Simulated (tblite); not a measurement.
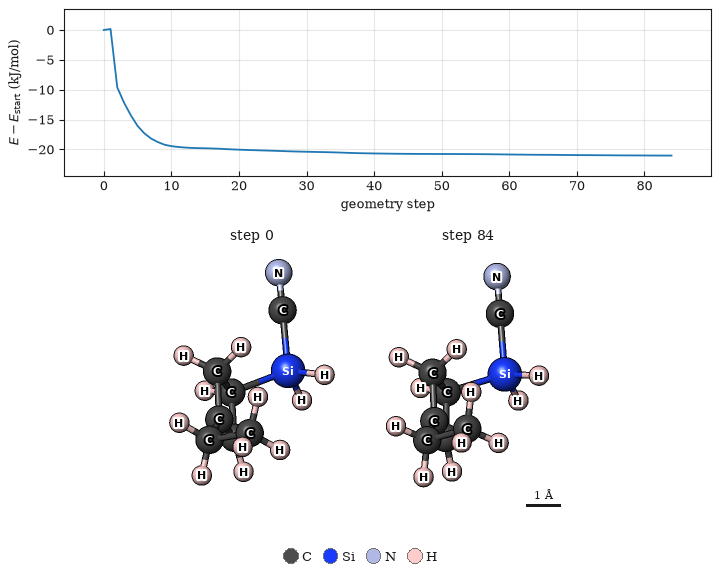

First and last geometry of a relaxation of C7H11NSi, with the history of the run. The picture is a ball-and-stick view, seen from a free direction.

Computed with tblite, GFN2-xTB geometry optimisation, gas phase. 

Q: Read the history and describe the run.

A: It converged. After 84 geometry steps the energy has fallen by 21.0 kJ/mol. The largest move after the best rigid fit is that of an H atom, 0.25 Å. By element the largest moves are H 0.25 Å, N 0.19 Å, C 0.17 Å, Si 0.15 Å. Among the contacts that change: C–C 1.545 → 1.486 Å, C–Si 1.932 → 1.898 Å, C–C 1.367 → 1.333 Å, H–Si 1.486 → 1.464 Å. Among the angles between lasting bonds that change: H–Si–H 106.3° → 112.7°, C–Si–H 110.7° → 106.8°, C–Si–C 110.6° → 107.0°. Cost: 0.71 s on 1 thread of Arm Neoverse V1, with other jobs on the host.

```
step  E − E(0), kJ/mol
   0              0.00
   1              0.17
   2             -9.62
   3            -12.17
   4            -14.28
   5            -16.06
   6            -17.30
   7            -18.18
   8            -18.76
   9            -19.21
  10            -19.45
  14            -19.78
  18            -19.93
  22            -20.11
  26            -20.25
  29            -20.36
  33            -20.46
  37            -20.60
  41            -20.68
  45            -20.74
  49            -20.76
  53            -20.77
  57            -20.80
  61            -20.86
  65            -20.89
  68            -20.92
  72            -20.96
  76            -20.99
  80            -21.01
  84            -21.03
```
